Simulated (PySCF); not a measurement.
**Hf³⁰⁺: atomic calculation**

- system: Hf³⁰⁺, configuration 1s2 2s2 2p6 3s2 3p6 3d10 4s2 4p6 4d6, multiplicity 5.
- method: unrestricted TPSSh, even-tempered 18s12p9d4f3g, non-relativistic, point nucleus (PySCF)

The program's output (extracts):
```
damping factor = 0
level_shift factor = 0
DIIS = <class 'pyscf.scf.diis.CDIIS'>
diis_start_cycle = 1
diis_space = 10
diis_damp = 0
SCF conv_tol = 1e-09
SCF conv_tol_grad = None
number electrons alpha = 23  beta = 19
XC functionals = TPSSH
    V. N. Staroverov, G. E. Scuseria, J. Tao, and J. P. Perdew.,  J. Chem. Phys. 119, 12129 (2003)
cycle= 1 E= -13865.758248517  delta_E= -0.0119  |g|= 0.0492  |ddm|= 0.0736
cycle= 2 E= -13865.7582770852  delta_E= -2.86e-05  |g|= 0.00657  |ddm|= 0.00471
cycle= 3 E= -13865.7582774423  delta_E= -3.57e-07  |g|= 0.000494  |ddm|= 0.000359
cycle= 4 E= -13865.7582774452  delta_E= -2.87e-09  |g|= 4.19e-05  |ddm|= 4.62e-05
cycle= 5 E= -13865.7582774452  delta_E= -3.27e-11  |g|= 6.89e-07  |ddm|= 3.78e-06
converged SCF energy = -13865.7582774452  <S^2> = 6.0001828  2S+1 = 5.0000731
```

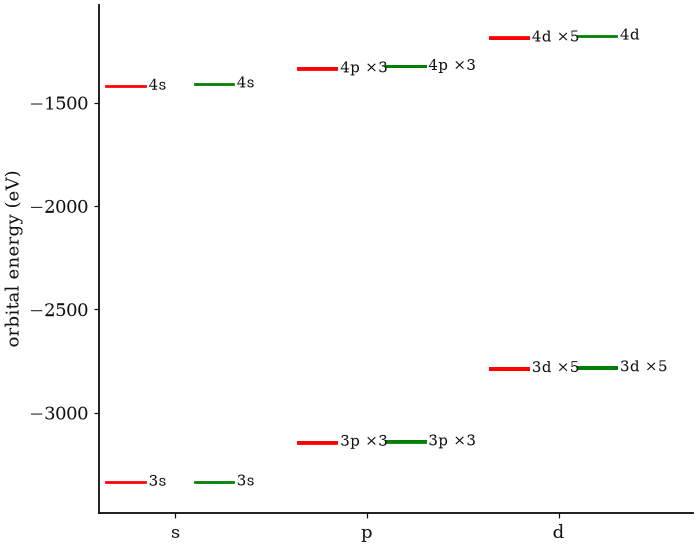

Figure 1. Orbital energies of the mean field, from the top down to −3336 eV, by angular momentum, α spin at the left of each column and β at the right; ×n counts the orbitals under one label. The highest filled orbital is 4d β at −1177 eV, the lowest empty one d β at −1172 eV.

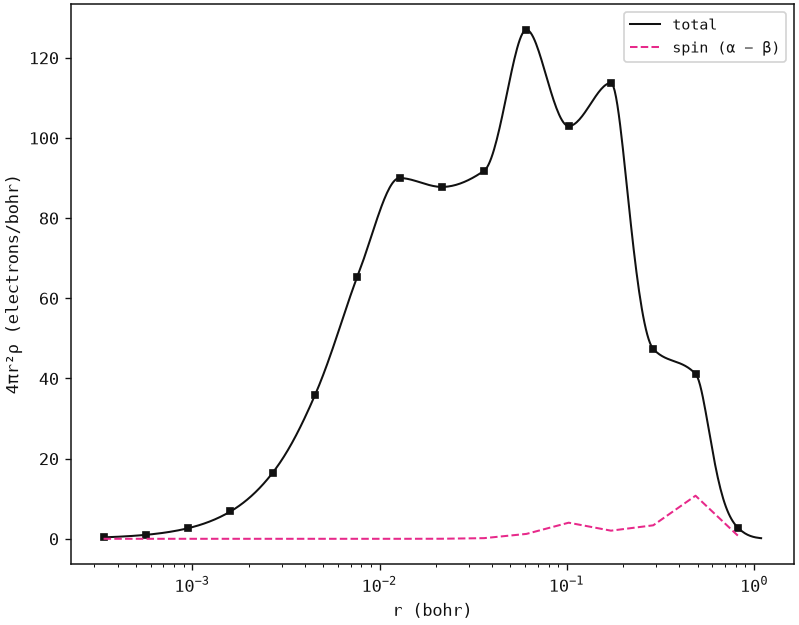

Figure 2. Spherically averaged radial density 4πr²ρ of the mean field and its spin part; markers are the stored points, which are sparse, and the line is a monotone interpolation between them. The largest stored value is 127 electrons/bohr at r = 0.061 bohr. Root-mean-square radii of the shells: 3d 0.204, 3p 0.231, 3s 0.240, 4d 0.488, 4s 0.490, 4p 0.492 bohr.

Input:
```python
from pyscf import gto, scf, dft, mp, cc
mol = gto.M(atom="Hf 0 0 0", charge=30, spin=4, symmetry="D2h",
            basis=gto.etbs([(0, 18, 2.5, 2.5), (1, 12, 3.2, 2.5), (2, 9, 3.2, 2.5), (3, 4, 15, 2.7), (4, 3, 23, 2.7)]))
mf = dft.UKS(mol, xc="TPSSH")
mf.irrep_nelec = {'Ag': (8, 6), 'B1g': (2, 2), 'B2g': (2, 1), 'B3g': (2, 1), 'B1u': (3, 3), 'B2u': (3, 3), 'B3u': (3, 3)}
mf.kernel()
```

The script is an equivalent of what the driver set up; the driver started from orbitals of its own, so the log can be shorter than this script's would be, and it computed the properties (radii, ⟨L²⟩, response) afterwards. It held the occupations shell by shell, which the script's counts by irreducible representation don't always enforce.

Results in brief:

```tsv
quantity	value
outcome	converged
total energy	−13865.7583 hartree
kinetic energy	13864.0708 hartree
⟨S²⟩	6.000
⟨L²⟩	6.00
SCF iterations	5
hardware	1 CPU thread, shared host
CPU time	13 s (integrals apart)
```

Remarks:

Relativity is left out, which matters for an atom this heavy.
